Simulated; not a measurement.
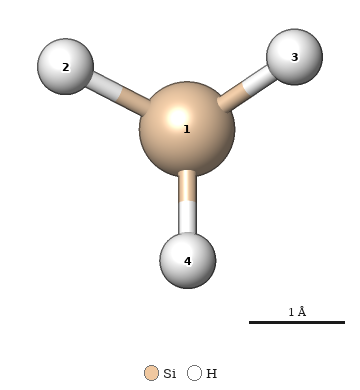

Fig. 1: The input geometry (ball-and-stick view, seen on its broad side; atoms are numbered from 1 in the order of the input).

# Geometry relaxation, with input and output: SiH3

SiH3, multiplicity 2, computed with wB97X-V/def2-SVP, UKS.

Figures and captions count atoms from 1; the log counts them from 0 in places.

Input file
```yaml
crystal:
  periodic: [false, false, false]
  atoms:
    - {symbol: Si, position_ang: [0.528000, 1.043100, -0.028600]}
    - {symbol: H, position_ang: [1.986000, 0.765900, -0.108800]}
    - {symbol: H, position_ang: [0.226000, 1.696000, 1.272200]}
    - {symbol: H, position_ang: [0.149800, 1.965800, -1.131400]}
basis:
  gaussian:
    orbitals: def2-SVP
magnetization:
  spin_polarized: true
  initial_magnetization: 1
hamiltonian:
  xc: {name: wB97X-V}
relax: {}
```

Hardware: 1 thread of Arm Neoverse V2, 24 GiB of memory available, shared host.

Launch command:
```bash
dft run in.yaml --threads 1 --pin off --max-ram 3480MiB --events-out events.jsonl --progress --plain --runs-dir runs
```

What the program printed
```
The last accepted step is kept in runs//last_step.txt (removed where the run ends without a failure and the disk answers)
Functional definition: wB97X-V
  name "wB97X-V"
  parameter omega = 0.3/bohr
  parameter cx = 0.167
  parameter cx1 = 0.603
  parameter cx2 = 1.194
  parameter css0 = 0.556
  parameter css1 = -0.257
  parameter cos0 = 1.219
  parameter cos1 = -1.850
  parameter b = 6.0
  parameter c = 0.01
  exchange = spin_sum(e_x_unif_sr(omega)*poly(b97_u_x, 1 - cx, cx1, cx2)) + cx*exact_x_sr(omega) + exact_x_lr(omega)
  correlation = spin_sum(e_c_pw_same_spin*poly(b97_u_same, css0, css1))
      + integral(e_c_pw_opposite_spin*poly(b97_u_opposite, cos0, cos1)) + vv10(b, c)
338 factors; integrals over basis functions are off by at most 1.7e-4 eV
150 factors; integrals over basis functions are off by at most 9.2e-7 eV
mean field evaluation 1: about -7920.5454 eV, gradient 4.2e0 eV
mean field evaluation 2: about -7920.7200 eV, gradient 1.1e0 eV
mean field evaluation 4: about -7920.7366 eV, gradient 8.0e-2 eV
mean field evaluation 8: about -7920.7393 eV, gradient 1.4e-3 eV
mean field -7920.73927477 eV, -291.0817994779 hartree, gradient 7.8e-5 eV, S^2 0.751076; 0 other end points of the search recorded, 0 dependent functions left out
the calculation of the forces begins
reference -7920.73927405 eV, -291.0817994514 hartree; 9, 8 occupied and 24, 25 virtual orbitals, 338 factors
relax step   1: F+E_penalty+E_count = -7920.73927477 eV  Δ(F+E_penalty+E_count) = +0.000e0 eV  max|allowed force component| = 1.825e-1 eV/Å  Δτ_max = 0.0000 Å  (21 SCF iters, accepted)
these checks for a lower state are left out or cut short: starts, cluster_reference, orbital_swaps, neighbouring_geometries, increment
338 factors; integrals over basis functions are off by at most 1.7e-4 eV
150 factors; integrals over basis functions are off by at most 9.1e-7 eV
mean field evaluation 16: about -7920.7494 eV, gradient 8.5e-6 eV
mean field -7920.74944064 eV, -291.0821730668 hartree, gradient 9.9e-6 eV, S^2 0.751249; 0 other end points of the search recorded, 0 dependent functions left out
the calculation of the forces begins
reference -7920.74943992 eV, -291.0821730404 hartree; 9, 8 occupied and 24, 25 virtual orbitals, 338 factors
relax step   2: F+E_penalty+E_count = -7920.74944064 eV  Δ(F+E_penalty+E_count) = -1.017e-2 eV  max|allowed force component| = 5.966e-2 eV/Å  Δτ_max = 0.0508 Å  (23 SCF iters, accepted)
these checks for a lower state are left out or cut short: starts, cluster_reference, orbital_swaps, neighbouring_geometries, increment
338 factors; integrals over basis functions are off by at most 1.7e-4 eV
150 factors; integrals over basis functions are off by at most 9.2e-7 eV
mean field -7920.75075556 eV, -291.0822213893 hartree, gradient 2.0e-5 eV, S^2 0.751196; 0 other end points of the search recorded, 0 dependent functions left out
the calculation of the forces begins
reference -7920.75075484 eV, -291.0822213628 hartree; 9, 8 occupied and 24, 25 virtual orbitals, 338 factors
relax step   3: F+E_penalty+E_count = -7920.75075556 eV  Δ(F+E_penalty+E_count) = -1.315e-3 eV  max|allowed force component| = 2.689e-3 eV/Å  Δτ_max = 0.0131 Å  (22 SCF iters, accepted)
338 factors; integrals over basis functions are off by at most 1.7e-4 eV
150 factors; integrals over basis functions are off by at most 9.2e-7 eV
mean field evaluation 32: about -7920.7508 eV, gradient 1.3e-3 eV
```

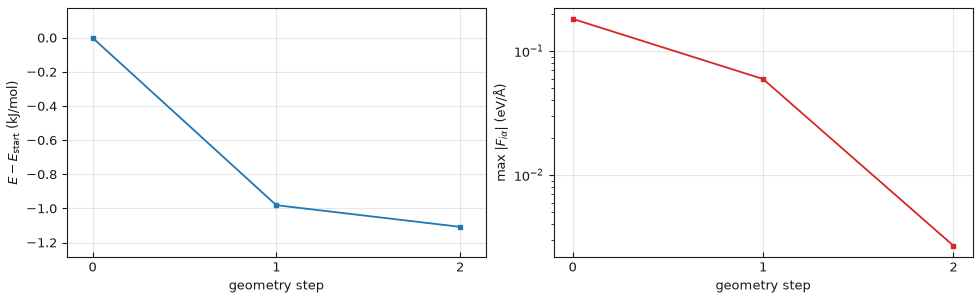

Fig. 2: Progress of the relaxation, step by step (the first geometry is step 0 here and step 1 in the log).

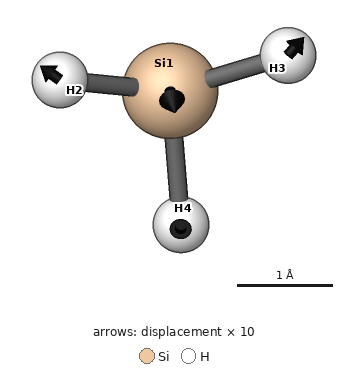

Fig. 3: The starting structure with the displacements as black arrows, magnified 10 times (ball-and-stick view, seen at a tilt). The two geometries are laid on each other by the best rigid fit. The largest move after the best rigid fit is that of Si1, 0.038 Å. Largest moves by element: Si 0.038 Å, H 0.027 Å. Among the contacts that change: Si1–H2 1.486 → 1.492 Å. After 2 geometry steps the energy has fallen by 1.11 kJ/mol. The largest force component goes from 0.18 to 0.0027 eV/Å. (Atoms are counted from 1 in the order of the input.)

```
mean field -7920.75075556 eV, -291.0822213893 hartree, gradient 2.0e-5 eV, S^2 0.751196; 1 other end points of the search recorded, 0 dependent functions left out
the calculation of the forces begins
reference -7920.75075484 eV, -291.0822213628 hartree; 9, 8 occupied and 24, 25 virtual orbitals, 338 factors
Total energy: -7920.75075484 eV, -291.0822213628 hartree
Atom 0 at     0.546873     1.075737    -0.026296 Å, force    -0.000822     0.000684    -0.000850 eV/Å
Atom 1 at     1.999378     0.743439    -0.110610 Å, force    -0.001489     0.001085     0.000188 eV/Å
Atom 2 at     0.211278     1.688314     1.292607 Å, force     0.000946    -0.000334    -0.002027 eV/Å
Atom 3 at     0.132272     1.963310    -1.152300 Å, force     0.001364    -0.001434     0.002689 eV/Å
Dipole moment:    -0.004841    -0.008085    -0.000734 e Å
```

Trajectory as extended XYZ (Å, eV, eV/Å), 3 frames, from step=1 to step=3
```
4
Properties=species:S:1:pos:R:3:forces:R:3 step=1 energy=-7920.73927
Si    0.5280    1.0431   -0.0286    0.0961   0.1825   0.0058
H     1.9860    0.7659   -0.1088    0.1248  -0.1509  -0.0155
H     0.2260    1.6960    1.2722   -0.1030  -0.0321   0.1616
H     0.1498    1.9658   -1.1314   -0.1179   0.0006  -0.1519
4
Properties=species:S:1:pos:R:3:forces:R:3 step=2 energy=-7920.74944
Si    0.5535    1.0870   -0.0254   -0.0370  -0.0597  -0.0060
H     2.0034    0.7360   -0.1112   -0.0380   0.0500   0.0054
H     0.2064    1.6856    1.2990    0.0346   0.0115  -0.0524
H     0.1265    1.9622   -1.1590    0.0403  -0.0019   0.0530
4
Properties=species:S:1:pos:R:3:forces:R:3 step=3 energy=-7920.75076
Si    0.5469    1.0757   -0.0263   -0.0008   0.0007  -0.0008
H     1.9994    0.7434   -0.1106   -0.0015   0.0011   0.0002
H     0.2113    1.6883    1.2926    0.0009  -0.0003  -0.0020
H     0.1323    1.9633   -1.1523    0.0014  -0.0014   0.0027
```

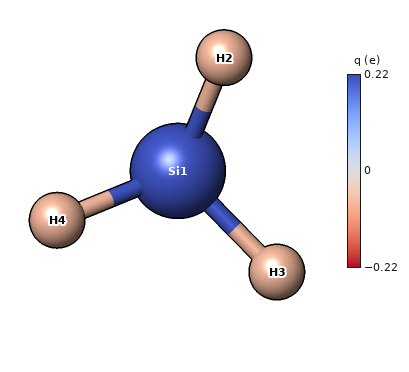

Fig. 4: Mulliken charges, as the colour of each atom (ball-and-stick view, seen at a tilt; atoms are numbered from 1 in the order of the input). By element: Si +0.21 and H −0.07 e.

Key numbers

- outcome: converged
- total energy: −291.082221 hartree
- basis functions: 33
- largest force: 0.003 eV/Å
- ⟨S²⟩: 0.751
- SCF solution under orbital rotations: stable
- dipole moment: 0.05 D
- wall time: 8.1 s
- peak memory: 0.13 GiB
